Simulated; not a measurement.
System: SmSi2Au2, space group P1 (No. 1), 5 atoms in the cell, a cell with substituted atoms.

```cif
data_structure
_symmetry_space_group_name_H-M 'P 1'
_symmetry_Int_Tables_number 1
_cell_length_a 4.2073
_cell_length_b 4.2590
_cell_length_c 6.2554
_cell_angle_alpha 69.059
_cell_angle_beta 69.553
_cell_angle_gamma 89.095
_cell_volume 97.32
loop_
_atom_site_label
_atom_site_type_symbol
_atom_site_fract_x
_atom_site_fract_y
_atom_site_fract_z
_atom_site_occupancy
Si1 Si 0.36445 0.31694 0.26189 1
Si2 Si 0.59102 0.54393 0.83373 1
Sm1 Sm 0.93106 0.98603 0.98037 1
Au1 Au 0.83534 0.25545 0.52401 1
Au2 Au 0.23050 0.73194 0.54407 1
```

Level of theory: DFT with r2SCAN, PAW plane waves, no spin polarisation, 5×5×4 k mesh, 500 eV cutoff, Fermi-Dirac smearing of 0.1 eV.

Predict the main features of the density of states.

It is a metal. The density of states at the Fermi level isn't well fixed here: it changes fast, and within 0.3 eV it runs from 2.4 to 12 per eV and cell. Over the range shown, the centre of the Au 5d weight lies 5.3 eV below the Fermi level, and the shell is essentially full. The tallest peak in the window is at 1.3 eV; by projected weight it is Sm 4f almost alone.

The open f shell carries no moment in this run, so this isn't likely the ground state. The structure was built from a prototype or by substitution, so it need not be a known phase. The atoms aren't at rest in this cell (largest force 4.0 eV/Å), so the relaxed material can differ. The cell is at 6 GPa in this functional. Spin-orbit coupling is left out, which matters for Au and Sm.

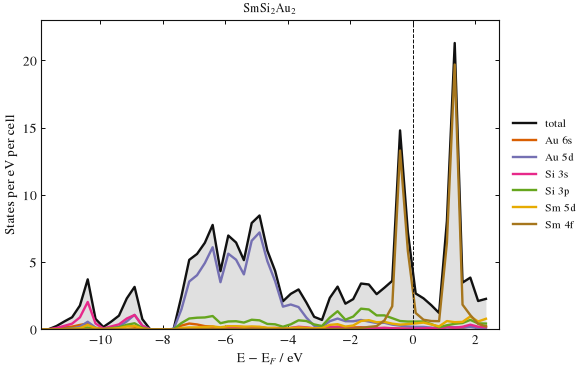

Density of states. Energies are counted from the Fermi level. The partial curves are projected on Löwdin-orthogonalised atomic shells.

The run behind this (5 atoms in its input) took 3.2 min of wall time on one thread (processor not recorded). The program was a development build.
